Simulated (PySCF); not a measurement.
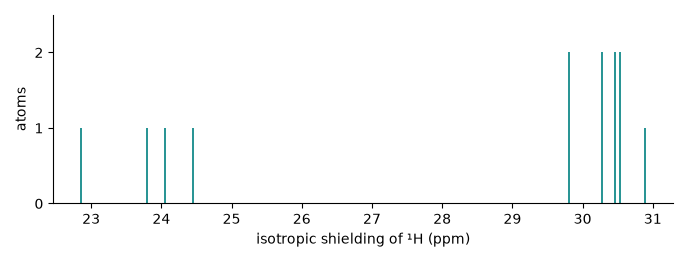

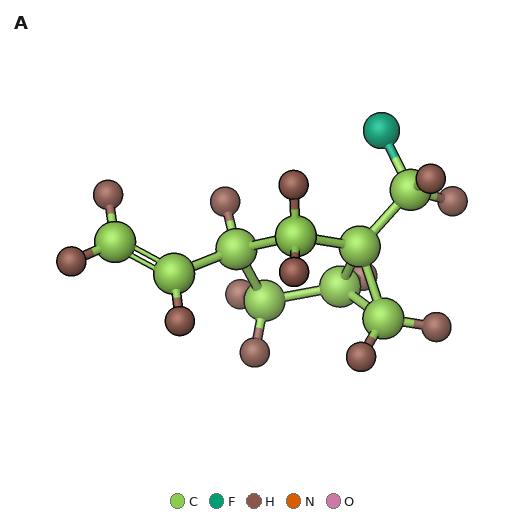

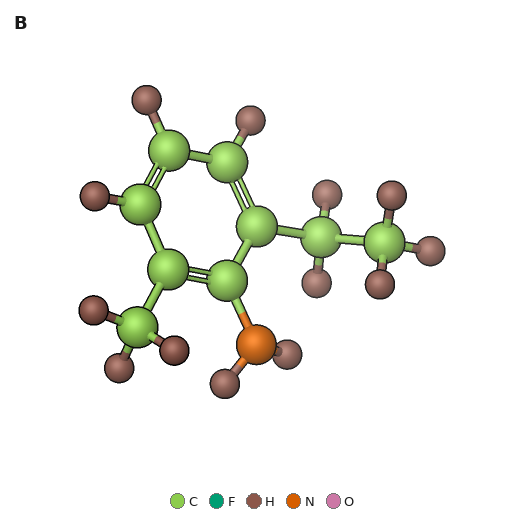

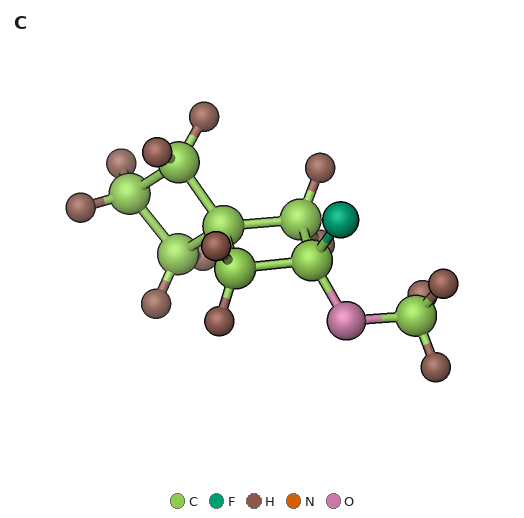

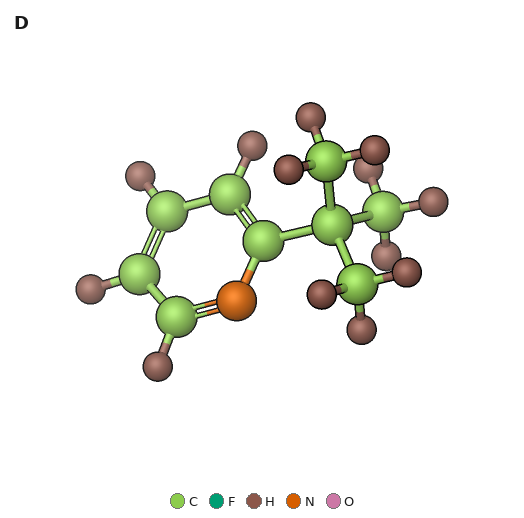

The sticks are computed shieldings of one of the molecules, for one fixed geometry (GFN2-xTB) with near-equal lines merged to their mean. Low shielding means a high chemical shift. Method: GIAO PBE0/pcSseg-1 NMR shielding, non-relativistic, gas phase (PySCF 2.14.0).

### Which molecule gives this pattern?

D, `CC(C)(C)c1ccccn1`. Its 13 H atoms give lines at 22.86, 23.80, 24.06, 24.45, 29.80 (2 atoms), 30.28 (2 atoms), 30.46 (2 atoms), 30.53 (2 atoms), 30.89 ppm.

Cost: 4 timed runs behind this (PBE0/pcSseg-1 NMR shielding; inputs of 23 atoms) took 51 to 57 s of wall time each, on one thread (processor not recorded).
